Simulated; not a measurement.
# Single-point calculation, with input and output: TaN

System: TaN (2 atoms in the cell).
Method: DFT, PBE, PAW with the program's default frozen-core files, scalar-relativistic, no spin polarisation.

Its volume is 0.62 times that of the source entry. It belongs to a series of runs on one base structure; here: volume scaled by 0.62, to set the pressure. Figures and captions count atoms from 1; the log counts them from 0 in places.

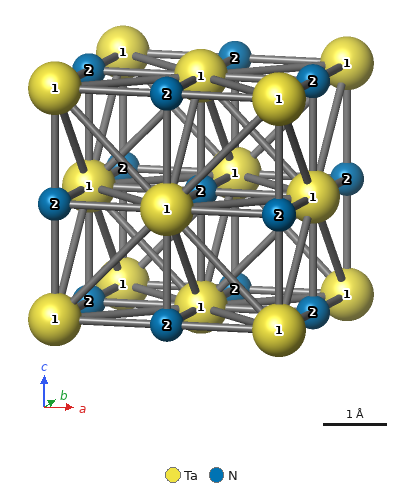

**Figure 1.** The structure as given in the input (ball-and-stick view of the cell 4 times as large as that of the calculation, set on its symmetry axes, seen slightly off an axis; atoms are numbered from 1 in the order of the input). Near neighbours in the crystal (not all of them lie inside the picture): Ta has 6 N at 1.88 Å and 12 Ta at 2.66 Å; N has 6 Ta at 1.88 Å.

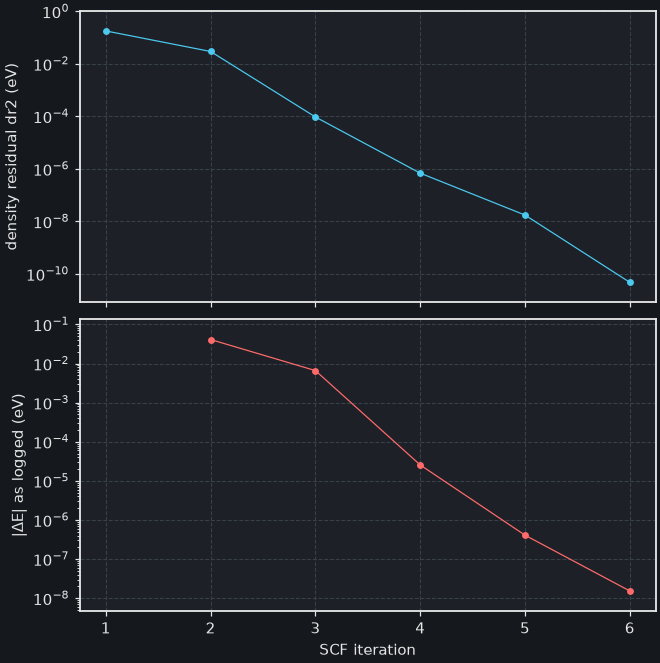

**Figure 2.** Convergence of the self-consistent field: density residual dr2 and size of the energy change against the SCF iteration. The residual falls at every step.

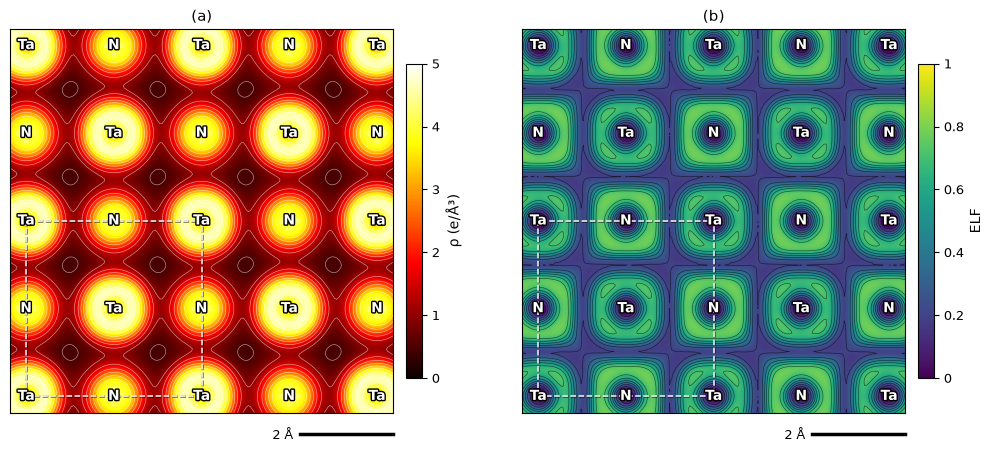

**Figure 3.** (a) valence electron density; (b) electron localisation function on the (100) plane of the conventional cell. The section cuts through Ta and N sites. Ta–N (1.88 Å): the density is about 1.2 e/Å³ at the midpoint; the ELF peaks at about 0.75 in the valence shell of N, 0.6 Å from its nucleus, and drops to about 0.20 between the two atoms (a polar contact without a shared pair, in a metal). Ta–Ta (2.66 Å): ρ is about 0.46 e/Å³ halfway; the ELF is about 0.20 at the midpoint (no shared electron pair). Away from the nuclei the density in this plane falls to 0.46 e/Å³ at its lowest. The strong features right at Ta lie inside the PAW spheres (semicore, d or f shells) and say nothing about bonding. Core electrons are frozen (PAW), so the fields are smoothed inside the atomic spheres.

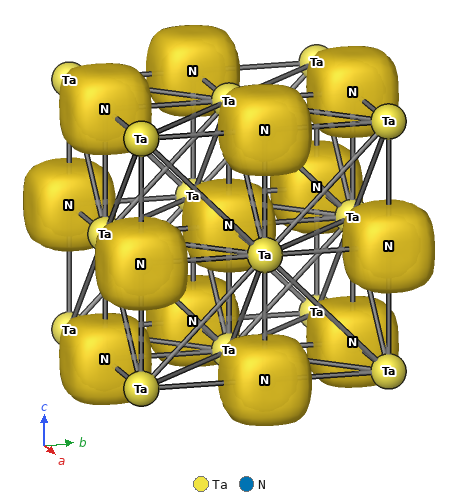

**Figure 4.** Isosurface of the ELF at 0.7 (yellow), seen slightly off an axis. Core shells and regions of very low density are left out. Sticks mark near contacts. The outline is the cell set on symmetry axes. Values along the shortest contacts: Ta–N (1.88 Å): the ELF peaks at about 0.75 in the valence shell of N, 0.6 Å from its nucleus, and drops to about 0.20 between the two atoms (no shared pair; the contact is polar). Ta–Ta (2.66 Å): the ELF is about 0.20 at the midpoint; no shared electron pair.

These pictures come from the run below.

Input file
```yaml
crystal:
  lattice:
    - [0.0, 1.8834755872, 1.8834755872]
    - [1.8834755872, 0.0, 1.8834755872]
    - [1.8834755872, 1.8834755872, 0.0]
  atoms:
    - { symbol: Ta, position: [0.0, 0.0, 0.0] }
    - { symbol: "N", position: [0.5, 0.5, 0.5] }
kpoints:
  mp_grid: { grid: [18, 18, 18] }
scf:
  occupations: { method: fermi_dirac, width: 0.1 }
hamiltonian:
  xc: pbe
  pseudopotentials: { kind: paw }
output:
  forces: true
  stress: true
  eigenvalues: true
  write_density: true
  write_potential: true
  elf: true
  volumetric_format: npy
```

Launched with:
```bash
dft run input.yaml --threads 1 --pin off --max-ram 3584MiB --backend cpu --events-out ev --progress --plain --runs-dir out
```

What the program printed
```
Engine: dft, x86_64-unknown-linux-gnu
Pseudopotentials: kind: paw
Pseudopotential: Ta, paw, valence charge 13, recommended cutoff 420 eV (normal), Ta.paw
Pseudopotential: N, paw, valence charge 5, recommended cutoff 420 eV (normal), N.paw
Functional definition: PBE
  parameter kappa = 0.804
  parameter beta = 0.06672455060314922
  exchange = pbe_x(kappa = kappa, mu = beta*pi^2/3)
  correlation = pbe_c(beta = beta)
Crystal: 2 atoms, lattice volume = 13.363 Å³
Basis set: ecut = 420 eV, 259 PW (Γ), exchange–correlation on 36×36×36 points (8 copies of the dense FFT grid, shifted against one another)
Bands: 13, of which v1, the nominal top of the filled ones, is band 9 counted from 1 (8 counted from 0)
Symmetry: 48 space group operations
Space group: Fm-3m (ITA 225), of the structure as read, at distance tolerance 2.4e-5 Å
k-points: 195 of 5832
Non-local potential: Ta, projectors of the file, l = 0: 3, l = 1: 2, l = 2: 2, l = 3: 1
Non-local potential: N, projectors of the file, l = 0: 2, l = 1: 2, l = 2: 1
PAW form: soft (Blöchl's): semilocal exchange-correlation on the pseudo side does not see the compensation charge
PAW one-centre angular grid: Ta, 590 points (default); XC on 64 Gauss nodes
PAW one-centre angular grid: N, 110 points (default); XC on 64 Gauss nodes
Initial density: superposition of atomic densities (neutral atoms: chi_scale 0, normalization atom), corrected by the library's trained network
Initial wavefunctions: pseudopotential atomic-orbital guess
Functional: x = pbe(κ = 0.804, μ = 0.2195149727645171), c = pbe(β = 0.06672455060314922)
SCF iter   1: F=—  HF=-10310.553643 eV  |F-HF|=—  |Δ(HF+E_count)|=         —  Δρ=3.96e-2  dr2=1.79e-1  ethr=1.77e-3  ⟨swp⟩=5.4  Hψ=31146  notcnv=0  defer=195
automatic band count: the SCF goes on with 17 bands, as 13 were too few: the levels above may hold too much charge
preconditioner: auto → none  [metal: Δε(μ)=0.071 eV  Ē_g=32.157 eV  σ=0.100 eV  W_gap=0.17  n_scr=0 (ndim 8)  ℏωp=40.6 eV  f_vac=0.000  D(μ)=0.49/eV (n_scr^D=0)]
SCF iter   2: F=—  HF=-10310.512505 eV  |F-HF|=—  |Δ(HF+E_count)|=   4.11e-2  Δρ=1.64e-2  dr2=2.95e-2  ethr=9.96e-4  ⟨swp⟩=2.0  Hψ=5815  notcnv=0  defer=398
SCF iter   3: F=—  HF=-10310.505903 eV  |F-HF|=—  |Δ(HF+E_count)|=   6.60e-3  Δρ=1.54e-3  dr2=9.45e-5  ethr=1.64e-4  ⟨swp⟩=2.5  Hψ=3967  notcnv=0  defer=398
SCF iter   4: F=—  HF=-10310.505929 eV  |F-HF|=—  |Δ(HF+E_count)|=   2.55e-5  Δρ=1.30e-4  dr2=6.86e-7  ethr=5.25e-7  ⟨swp⟩=2.4  Hψ=4356  notcnv=0  defer=398
iter 5 did not close the SCF: its close was put off for the readings that it lacked (scf_convergence_deferred on its scf_iter line)
SCF iter   5: F=-10310.505929 eV  HF=-10310.505929 eV  |F-HF|=1.39e-8  |Δ(HF+E_count)|=   4.08e-7  Δρ=2.95e-5  dr2=1.74e-8  ethr=3.81e-9  ⟨swp⟩=2.3  Hψ=4067  notcnv=0  defer=398
SCF iter   6: F=-10310.505929 eV  HF=-10310.505929 eV  |F-HF|=2.00e-11  |Δ(HF+E_count)|=   1.53e-8  Δρ=1.02e-6  dr2=4.77e-11  ethr=9.65e-11  ⟨swp⟩=9.7  Hψ=20159  notcnv=0
SCF 1 converged in 6 iterations: F = -10310.505929 eV  dr2 = 4.77e-11
  greatest PAW one-centre occupation: 1.000 electrons in one spin orbital (limit 2), on the Ta atom at site 0 (counted from 0), in its partial waves of l = 0
SCF converged after 6 iterations
Free energy (F): -10310.505929 eV
Harris-Foulkes:  -10310.505929 eV  (|F-HF|=2.00e-11)
Internal energy: -10310.489944 eV  (E = F + TS)
E sigma→0 (E₀):  -10310.497937 eV
Entropy (-TS):   -0.015985 eV (-7.992 meV/atom)
Fermi energy:    34.712114 eV
--- Per-component energies (eV) ---
  E_band       = 169.107562
  E_kinetic    = 552.060059
  E_local      = -263.409224  (includes V_loc(G=0)·N_el)
  E_nonlocal   = 72.651365
  E_hartree    = 125.222223
  E_xc         = -292.902703
  E_vxc        = -299.432855  (∫ρ·V_xc dr)
  E_paw        = -8533.302720  (= ΣΔE_a)
  E_vpaw       = -143.206564  (= ΣTr[D̂ρ^β])
  E_aug_tail   = 0.000392  (compensation charges beyond the density's cutoff)
  E_ewald      = -1970.809337
  E_smearing   = -0.015985  (= −TS)
  E_closure    = 0.000000  (closes the sum)
  Σ components = -10310.505929   (vs F -10310.505929, Δ=0.00e0)
--- Forces (eV/Å), atoms counted from 1 ---
  atom   1  Ta    -0.00000000     0.00000000     0.00000000
  atom   2  N      0.00000000    -0.00000000    -0.00000000
  max |Σ_I F_I| component: 1.13e-29 eV/Å
--- Stress (GPa, compression-positive) ---
      443.044998       0.000000       0.000000
        0.000000     443.044998       0.000000
        0.000000       0.000000     443.044998
  P = ⅓ Tr σ = 443.0450 GPa (4430.450 kbar)
--- Band table (eV; the first three rows and the last of 195) ---
  k-point 0: bands = ["-34.4313", "-0.0476", "-0.0476", "-0.0476", "12.4115", "29.7360", "29.7360", "29.7360", "30.9055", "30.9055", "30.9055", "34.9330", "34.9330", "41.3835", "43.8059", "70.0492", "70.0492"]
  k-point 1: bands = ["-34.4177", "-0.2112", "-0.0570", "-0.0570", "12.6165", "29.0266", "29.1584", "29.1584", "31.1620", "31.1620", "31.3934", "35.5446", "35.5446", "41.5909", "44.2066", "67.7398", "68.7434"]
  k-point 2: bands = ["-34.3780", "-0.6579", "-0.0835", "-0.0835", "13.1860", "27.8164", "28.0489", "28.0489", "31.6823", "31.6823", "32.0247", "36.9967", "36.9967", "42.1570", "45.3531", "65.0100", "66.4721"]
  k-point 194: bands = ["-33.7986", "-2.6348", "-2.2811", "-1.6256", "14.9166", "24.2586", "26.5956", "27.1901", "33.5357", "35.4346", "41.8328", "43.6108", "44.6800", "52.0568", "52.3910", "53.5717", "59.4861"]
```

File rho_z.tsv
```
# z_ang	rho[e/angstrom^3]
# format = dft-planar-average/11
# lattice	0.000000000	1.883475587	1.883475587
# lattice	1.883475587	0.000000000	1.883475587
# lattice	1.883475587	1.883475587	0.000000000
# sites	2
# site	73	0.000000000	0.000000000	0.000000000
# site	7	1.883475587	1.883475587	1.883475587
0.000000	1.630454e0
0.147980	1.616492e0
0.295960	1.565902e0
0.443939	1.469108e0
0.591919	1.342849e0
0.739899	1.231341e0
0.887879	1.170238e0
1.035859	1.157349e0
1.183839	1.167214e0
1.331818	1.174279e0
1.479798	1.167214e0
1.627778	1.157349e0
1.775758	1.170238e0
1.923738	1.231341e0
2.071717	1.342849e0
2.219697	1.469108e0
2.367677	1.565902e0
2.515657	1.616492e0
```

File v_z.tsv
```
# z_ang	v_es[eV]	v_tot[eV]
# format = dft-planar-average/11
# xc	pbe
# density_cutoff_ev	1680
# datasets	Ta=:simpson_from_first_knot:soft	N=:simpson_from_first_knot:soft
# lattice	0.000000000	1.883475587	1.883475587
# lattice	1.883475587	0.000000000	1.883475587
# lattice	1.883475587	1.883475587	0.000000000
# sites	2
# site	73	0.000000000	0.000000000	0.000000000
# site	7	1.883475587	1.883475587	1.883475587
0.000000	6.959103e0	-1.049857e1
0.147980	7.570530e0	-9.812005e0
0.295960	9.309563e0	-7.862791e0
0.443939	1.163483e1	-5.229679e0
0.591919	1.363196e1	-2.870352e0
0.739899	1.485704e1	-1.258387e0
0.887879	1.538870e1	-3.658349e-1
1.035859	1.552967e1	3.246412e-2
1.183839	1.559906e1	2.406044e-1
1.331818	1.565282e1	3.392042e-1
1.479798	1.559906e1	2.406044e-1
1.627778	1.552967e1	3.246412e-2
1.775758	1.538870e1	-3.658349e-1
1.923738	1.485704e1	-1.258387e0
2.071717	1.363196e1	-2.870352e0
2.219697	1.163483e1	-5.229679e0
2.367677	9.309563e0	-7.862791e0
2.515657	7.570530e0	-9.812005e0
```

Key numbers

```json
{"quantity": "outcome", "value": "converged"}
{"quantity": "space group (tolerance 0.01 Å)", "value": "Fm-3m (225)"}
{"quantity": "electrons treated", "value": "18"}
{"quantity": "free energy", "value": "−10310.5059 eV"}
{"quantity": "Fermi energy", "value": "34.712 eV"}
{"quantity": "pressure", "value": "443.04 GPa"}
{"quantity": "largest force (length of the vector)", "value": "under 0.001 eV/Å"}
{"quantity": "hardware", "value": "1 thread of Intel Xeon (Granite Rapids), 64 GiB of memory available, shared host"}
{"quantity": "wall time", "value": "2.1 s"}
{"quantity": "peak memory", "value": "0.38 GiB"}
```

Remarks

Spin–orbit coupling is left out, which matters for Ta. The cell is under a pressure of 443 GPa at this level, so it is not at its equilibrium volume.
